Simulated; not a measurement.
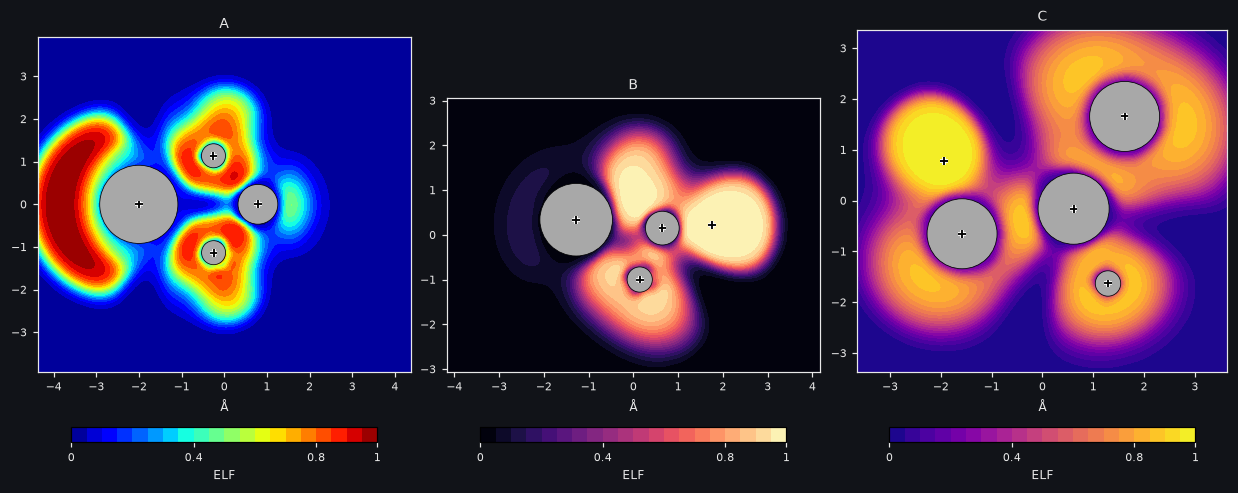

The electron localisation function of 3 systems, each on a plane through atoms (crosses mark nuclei in the plane; grey discs cover the cores).

These are results of isolated molecule in a Gaussian basis; Kohn-Sham density functional theory, functional PBE0, not measurements.

System 1: FHSe2Si (SMILES F[Si](=[Se])[SeH]), the molecular plane. Geometry: B3LYP-D3(BJ)/def2-SVP.

```xyz
5

F    -2.1183    2.1768   -0.4742
Se   -0.1410    4.3366   -2.0052
Se    0.4476    2.0253    1.1388
Si   -0.6846    2.9237   -0.5861
H     1.6403    2.8333    0.8183
```

System 2: CH6BGaO2, the plane of atoms B2, O5 and Ga3. Geometry: PBE0-D3(BJ)/pcseg-1.

```xyz
11

C     0.5198    0.2389    0.2954
B     0.5808   -1.0263    1.2600
Ga    2.9448   -2.2130    2.1552
O     1.4576   -2.1595    0.6896
O     1.4728   -0.7702    2.4875
H    -0.0189    1.0820    0.7544
H     1.5190    0.5967    0.0004
H    -0.0221    0.0010   -0.6311
H     0.9615   -2.8946    0.3115
H    -0.4987   -1.4833    1.5983
H     1.5689    0.1579    2.7317
```

System 3: CH2AlFO, the plane of atoms C1, O4 and Al2. Geometry: PBE0-D3(BJ)/def2-SVP.

```csv
atom,x (Å),y (Å),z (Å)
C,-0.7039,1.0480,0.6187
Al,0.1950,2.7106,1.0273
F,1.6464,2.9714,0.2517
O,-0.0007,0.8707,1.6423
H,-1.2744,0.1735,0.2353
H,-0.4363,3.8012,1.9585
```

Match each panel to its system.

Panel A is system 2, CH6BGaO2: the plane holds B, Ga and O. B–O (1.54 Å): the ELF peaks at about 0.90 between the atoms: a polar covalent bond. Panel B is system 3, CH2AlFO: the plane holds C, Al, O and H. C–O (1.25 Å): the ELF peaks at about 0.85 between the atoms: a short, strongly polar bond. Panel C is system 1, FHSe2Si: the plane holds F, Se, Si and H. Si–F (1.62 Å): the ELF peaks at about 0.85 in the valence shell of F, 0.6 Å from its nucleus, and is about 0.50 at the midpoint.

Timing: 3 timed runs behind this (inputs of 5 to 11 atoms) needed 6.6 to 34 s of wall time each, on 1 to 2 threads of Intel Xeon at 2.5 GHz (Skylake/Cascade Lake). Launch command of the longest: `dft run input.yaml --threads 1 --pin off --max-ram 2610MiB --events-out events.jsonl --progress --plain --runs-dir runs`. The hosts were shared, so the times are rough. The program was a development build.
